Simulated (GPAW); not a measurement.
# O/Pb(110): converging a work function, part 2 of 3

Wanted: a convergence study on the slab O/Pb(110).

GPAW 26.7.0; GPAW, PAW setups; slab in vacuum.

So far, upper work function (eV): step 2 (relaxing the atoms) 3.58; step 3 (the slab's potential) 3.58.

## 6. Cutoff 700: ecut = 700

The cutoff limits how sharply the smooth valence waves can vary, which tells mostly near the atoms.

The input, run.py:

```python
import json
import numpy as np
from ase import Atoms
from gpaw import GPAW, PW

slab = Atoms(
    ['Pb', 'Pb', 'Pb', 'Pb', 'Pb', 'O'],
    positions=[
        [0.00000, 0.00000, 7.00000],
        [2.47500, 1.75009, 8.75009],
        [0.00000, 0.00000, 10.37587],
        [2.47500, 1.75009, 12.49693],
        [-0.00000, 0.00000, 14.36927],
        [2.47500, 0.00000, 14.01781]],
    cell=[[4.95, 0.0, 0.0], [0.0, 3.50018, 0.0], [0.0, 0.0, 21.50036]],
    pbc=[True, True, False])

slab.calc = GPAW(mode=PW(700), xc='PBE', kpts={'size': (7, 9, 1), 'gamma': True},
                 occupations={'name': 'fermi-dirac', 'width': 0.1}, nbands='140%',
                 convergence={'density': 1e-05}, maxiter=200,
                 poissonsolver={'dipolelayer': 'xy'},
                 symmetry={'tolerance': 1e-3}, txt='slab.txt')
result = {}
energy = slab.get_potential_energy()
fermi = slab.calc.get_fermi_level()
v = slab.calc.get_electrostatic_potential().mean((0, 1)) - fermi
n = slab.calc.get_pseudo_density().mean((0, 1))
L = slab.cell[2, 2]
z = np.arange(len(v)) * L / len(v)
low, high = slab.positions[:, 2].min(), slab.positions[:, 2].max()
below, above = np.interp([low - 4.8, high + 4.8], z, v)
slopes = [np.interp(x, z, np.gradient(v, z)) for x in (low - 4.8, high + 4.8)]
eps = np.array([[slab.calc.get_eigenvalues(k, s) for k in range(len(slab.calc.get_ibz_k_points()))]
                for s in range(slab.calc.get_number_of_spins())]) - fermi
top, bottom = eps[eps < 0].max(), eps[eps > 0].min()
dipole = slab.get_dipole_moment()[2]
print(f'energy {energy:.4f} eV, Fermi level {fermi:.4f} eV, dipole {dipole:.5f} e A')
print(f'potential 4.8 A off the faces, from the Fermi level: lower {below:.4f} eV, upper {above:.4f} eV')
print(f'slope of the potential there: lower {slopes[0]:.5f}, upper {slopes[1]:.5f} eV/A')
print(f'nearest levels on the mesh: {top:.4f} and {bottom:.4f} eV')
print('magnetic moment', round(slab.get_magnetic_moment(), 3))
result.update(energy=energy, fermi=fermi, dipole=dipole, below=below, above=above, slopes=slopes, edges=[top, bottom],
              z=z.tolist(), v=v.tolist(), n=n.tolist(), positions=slab.positions.tolist(),
              forces=slab.get_forces(apply_constraint=False).tolist(), moments=slab.get_magnetic_moments().tolist())
json.dump(result, open('result.json', 'w'))
```

Started as:

```
OMP_NUM_THREADS=1 OPENBLAS_NUM_THREADS=1 python run.py
```

The log of the run:

```text
energy -25.0177 eV, Fermi level 1.0509 eV, dipole 0.02235 e A
potential 4.8 A off the faces, from the Fermi level: lower 3.8153 eV, upper 3.5814 eV
slope of the potential there: lower -0.00081, upper 0.00084 eV/A
nearest levels on the mesh: -0.0045 and 0.0111 eV
magnetic moment 0.0
```

Elapsed: 8.7 min, on 1 thread of Arm Neoverse V2, shared host; peak memory 0.67 GiB.

This step gave:

```yaml
dipole_along_the_normal: 0.02235 e·Å
levels_nearest_the_fermi_level_on_the_mesh: -0.004503, 0.01107 eV from the Fermi level
upper_work_function: 3.581 eV
lower_work_function: 3.815 eV
```

The electrostatic potential energy of an electron (without an applied field's), less the Fermi level, planar mean oscillates, so the rows of the table below give means over windows of 1.91 Å about each position, cut where the curve ends. Its maxima inside the range that stand out by 2 % of the span (Å: eV): 7.9: -3.20, 9.6: -4.35, 11.5: -0.623, 13.4: -2.89. Its minima: 7.0: -12.2, 8.8: -12.5, 10.4: -12.4, 12.5: -12.4, 14.2: -15.1.

Table of electrostatic potential energy of an electron (without an applied field's), less the Fermi level, planar mean by z; means over each step:

```
z (Å)  electrostatic potential energy of an electron (without an applied field's), less the Fermi level, planar mean (eV)
 0.95                                                                                                                3.80
 2.86                                                                                                                3.81
 4.77                                                                                                                3.53
 6.68                                                                                                               -5.47
 8.59                                                                                                               -7.35
10.50                                                                                                               -6.73
12.41                                                                                                               -6.54
14.32                                                                                                               -7.97
16.23                                                                                                                2.99
18.14                                                                                                                3.58
20.05                                                                                                                3.58
```

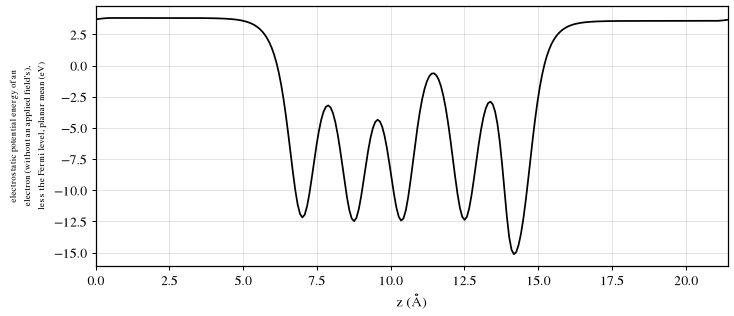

Electrostatic potential energy of an electron (without an applied field's), less the Fermi level, planar mean, plotted against z.

The pseudo valence density, planar mean oscillates, so the rows of the table below give means over windows of 2 Å about each position, cut where the curve ends. Its maxima inside the range that stand out by 2 % of the span (Å: e/Å³): 7.0: 0.750, 8.8: 0.772, 10.4: 0.760, 12.4: 0.731, 14.3: 1.00. Its minima: 7.8: 0.260, 9.6: 0.302, 11.5: 0.161, 13.2: 0.286.

Pseudo valence density, planar mean against z; means over each step:

```
z (Å)  pseudo valence density, planar mean (e/Å³)
    2                                      1.4e-5
    4                                     0.00153
    6                                       0.203
    8                                       0.489
   10                                       0.475
   12                                       0.390
   14                                       0.587
   16                                      0.0476
   18                                      2.7e-4
   20                                      3.1e-6
```

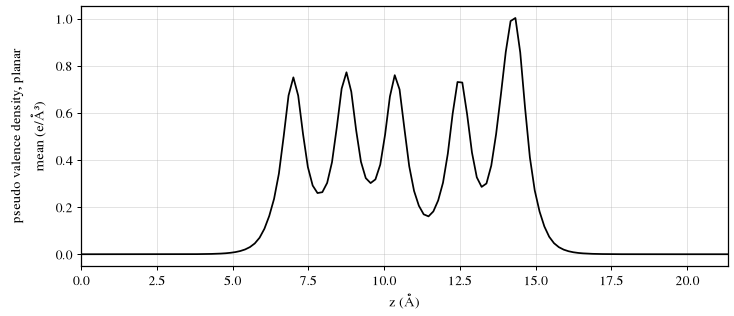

Pseudo valence density, planar mean against z.

Force by atom:

```
atom  x (eV/Å)  y (eV/Å)  z (eV/Å)   size
 Pb1     0.000     0.000     0.094  0.094
 Pb2     0.000     0.000    -0.204  0.204
 Pb3     0.000     0.000     0.027  0.027
 Pb4     0.000     0.000     0.008  0.008
 Pb5     0.000     0.000     0.029  0.029
  O6     0.000     0.000     0.047  0.047
```

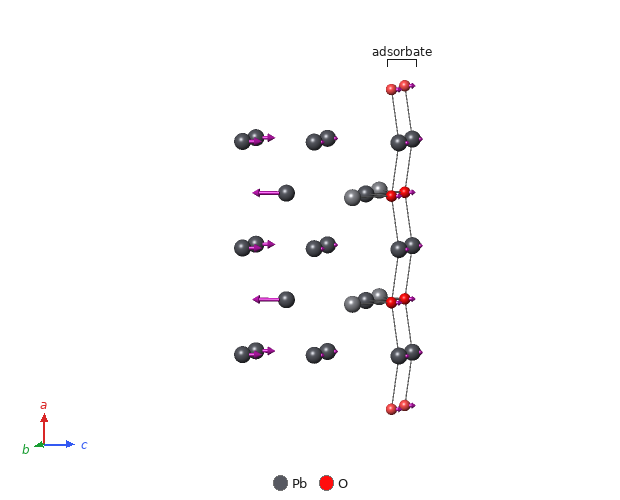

Force as arrows, the longest 0.204 eV/Å. 2×1×1 cells are drawn. Some periodic images of atoms are drawn too.

The upper face's work function is 3.581 eV, against 3.583 eV in the first plane-wave PBE run at this geometry.

## 7. K mesh 2×3

The mesh in the plane samples the bands: a metal's Fermi level needs it dense, and band edges must lie on it.

run.py: that of step 6 with these lines changed.

```diff
@@ -17,3 +17,3 @@
 
-slab.calc = GPAW(mode=PW(700), xc='PBE', kpts={'size': (7, 9, 1), 'gamma': True},
+slab.calc = GPAW(mode=PW(500), xc='PBE', kpts={'size': (2, 3, 1), 'gamma': True},
                  occupations={'name': 'fermi-dirac', 'width': 0.1}, nbands='140%',
```

The log of the run:

```text
energy -23.9223 eV, Fermi level 0.8922 eV, dipole 0.01752 e A
potential 4.8 A off the faces, from the Fermi level: lower 3.9466 eV, upper 3.7591 eV
slope of the potential there: lower -0.00162, upper 0.00096 eV/A
nearest levels on the mesh: -0.0211 and 0.0126 eV
magnetic moment 0.0
```

Run time: 71 s. Hardware: 1 thread; peak memory 0.29 GiB.

The run finished with changed settings (kpts = [2, 3]); it serves as a test.

Side by side:

```
                     quantity  this run  sound run  difference
dipole along the normal (e·Å)  0.017520   0.021921    -0.00440
     upper work function (eV)    3.7591     3.5825       0.177
     lower work function (eV)    3.9466     3.8161       0.131
```

One result that differs is the upper work function, 3.76 eV against 3.58 eV.

## 8. K mesh 4×5

The mesh in the plane samples the bands: a metal's Fermi level needs it dense, and band edges must lie on it.

run.py: that of step 7 with these lines changed.

```diff
@@ -17,3 +17,3 @@
 
-slab.calc = GPAW(mode=PW(500), xc='PBE', kpts={'size': (2, 3, 1), 'gamma': True},
+slab.calc = GPAW(mode=PW(500), xc='PBE', kpts={'size': (4, 5, 1), 'gamma': True},
                  occupations={'name': 'fermi-dirac', 'width': 0.1}, nbands='140%',
```

The log of the run:

```text
energy -24.5986 eV, Fermi level 1.0112 eV, dipole 0.01471 e A
potential 4.8 A off the faces, from the Fermi level: lower 3.8200 eV, upper 3.6618 eV
slope of the potential there: lower -0.00136, upper 0.00067 eV/A
nearest levels on the mesh: -0.1065 and 0.0960 eV
magnetic moment 0.0
```

Run time: 2.3 min. Hardware: 1 thread; peak memory 0.34 GiB.

The run finished with changed settings (kpts = [4, 5]); it serves as a test.

The two runs compared:

```
                     quantity  this run  sound run  difference
dipole along the normal (e·Å)  0.014714   0.021921    -0.00721
     upper work function (eV)    3.6618     3.5825      0.0793
     lower work function (eV)    3.8200     3.8161     0.00392
```

One result that differs is the upper work function, 3.66 eV against 3.58 eV.

## 9. K mesh 10×14: kpts = [10, 14]

The mesh in the plane samples the bands: a metal's Fermi level needs it dense, and band edges must lie on it.

run.py: that of step 8 with these lines changed.

```diff
@@ -17,3 +17,3 @@
 
-slab.calc = GPAW(mode=PW(500), xc='PBE', kpts={'size': (4, 5, 1), 'gamma': True},
+slab.calc = GPAW(mode=PW(500), xc='PBE', kpts={'size': (10, 14, 1), 'gamma': True},
                  occupations={'name': 'fermi-dirac', 'width': 0.1}, nbands='140%',
```

The log of the run:

```text
energy -24.6047 eV, Fermi level 1.0697 eV, dipole 0.02260 e A
potential 4.8 A off the faces, from the Fermi level: lower 3.7972 eV, upper 3.5565 eV
slope of the potential there: lower -0.00139, upper 0.00077 eV/A
nearest levels on the mesh: -0.0080 and 0.0026 eV
magnetic moment 0.0
```

The job ended after 12 min (1 thread; peak memory 0.74 GiB).

This step gave:

- dipole along the normal: 0.02260 e·Å
- levels nearest the Fermi level on the mesh: -0.007966, 0.002615 eV from the Fermi level
- upper work function: 3.556 eV
- lower work function: 3.797 eV

The electrostatic potential energy of an electron (without an applied field's), less the Fermi level, planar mean oscillates, so the rows of the table below give means over windows of 1.82 Å about each position, cut where the curve ends. Its maxima inside the range that stand out by 2 % of the span (Å: eV): 7.9: -3.21, 9.6: -4.41, 11.4: -0.631, 13.3: -2.92. Its minima: 7.0: -12.2, 8.7: -12.5, 10.4: -12.5, 12.5: -12.4, 14.2: -15.1.

Electrostatic potential energy of an electron (without an applied field's), less the Fermi level, planar mean against z; means over each step:

```
z (Å)  electrostatic potential energy of an electron (without an applied field's), less the Fermi level, planar mean (eV)
 0.91                                                                                                                3.79
 2.73                                                                                                                3.80
 4.55                                                                                                                3.64
 6.37                                                                                                               -3.96
 8.19                                                                                                               -7.61
10.01                                                                                                               -8.01
11.83                                                                                                               -5.47
13.65                                                                                                               -8.64
15.47                                                                                                              -0.156
17.29                                                                                                                3.52
19.11                                                                                                                3.56
20.93                                                                                                                3.57
```

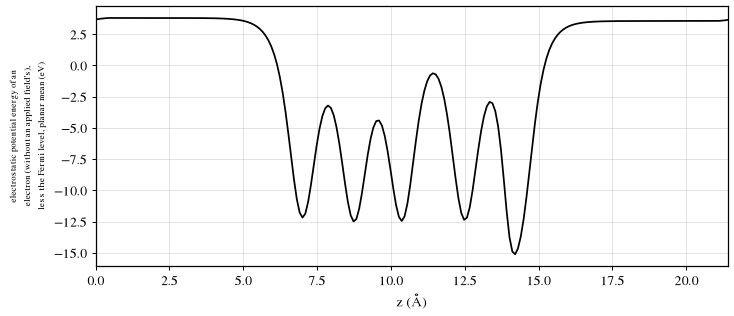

Electrostatic potential energy of an electron (without an applied field's), less the Fermi level, planar mean against z.

The upper face's work function is 3.556 eV, against 3.583 eV in the first plane-wave PBE run at this geometry.

## 10. Scheme Fermi-Dirac, smearing 0.01

Smearing changes the occupations near the Fermi level, and with them the level itself. Smearing helps the SCF of a metal converge, but it blurs occupations at band edges near the Fermi level.

run.py: that of step 9 with these lines changed.

```diff
@@ -17,4 +17,4 @@
 
-slab.calc = GPAW(mode=PW(500), xc='PBE', kpts={'size': (10, 14, 1), 'gamma': True},
-                 occupations={'name': 'fermi-dirac', 'width': 0.1}, nbands='140%',
+slab.calc = GPAW(mode=PW(500), xc='PBE', kpts={'size': (7, 9, 1), 'gamma': True},
+                 occupations={'name': 'fermi-dirac', 'width': 0.01}, nbands='140%',
                  convergence={'density': 1e-05}, maxiter=200,
```

The log of the run:

```text
energy -24.5840 eV, Fermi level 1.0635 eV, dipole 0.02836 e A
potential 4.8 A off the faces, from the Fermi level: lower 3.8204 eV, upper 3.5195 eV
slope of the potential there: lower -0.00135, upper 0.00069 eV/A
nearest levels on the mesh: -0.0035 and 0.0050 eV
magnetic moment 0.0
```

It took 5.5 min on 1 thread; peak memory 0.45 GiB.

This step gave:

| Property | Result |
| --- | --- |
| dipole along the normal | 0.02836 e·Å |
| levels nearest the Fermi level on the mesh | -0.003540, 0.004959 eV from the Fermi level |
| upper work function | 3.520 eV |
| lower work function | 3.820 eV |

The electrostatic potential energy of an electron (without an applied field's), less the Fermi level, planar mean oscillates, so the rows of the table below give means over windows of 1.82 Å about each position, cut where the curve ends. Its maxima inside the range that stand out by 2 % of the span (Å: eV): 7.9: -3.17, 9.6: -4.35, 11.4: -0.595, 13.3: -2.92. Its minima: 7.0: -12.2, 8.7: -12.4, 10.4: -12.4, 12.5: -12.3, 14.2: -15.2.

The electrostatic potential energy of an electron (without an applied field's), less the Fermi level, planar mean by z; means over each step:

```
z (Å)  electrostatic potential energy of an electron (without an applied field's), less the Fermi level, planar mean (eV)
 0.91                                                                                                                3.81
 2.73                                                                                                                3.82
 4.55                                                                                                                3.66
 6.37                                                                                                               -3.94
 8.19                                                                                                               -7.55
10.01                                                                                                               -7.96
11.83                                                                                                               -5.43
13.65                                                                                                               -8.65
15.47                                                                                                              -0.191
17.29                                                                                                                3.48
19.11                                                                                                                3.52
20.93                                                                                                                3.53
```

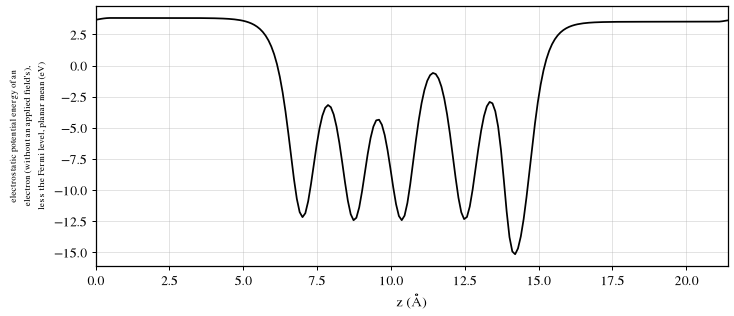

Electrostatic potential energy of an electron (without an applied field's), less the Fermi level, planar mean, plotted against z.

The upper face's work function is 3.520 eV, against 3.583 eV in the first plane-wave PBE run at this geometry.

(Continued in part 3 of 3.)

[Logs are printed without paths, hosts, clocks, repeated set-up lines and the standing remarks that a program may print on its own settings, such as how far it seeks lower states.]

[Hosts, paths, dates, database ids (printed as entryN), source tags and the programs' standing remarks are cut or masked in the printed files.]
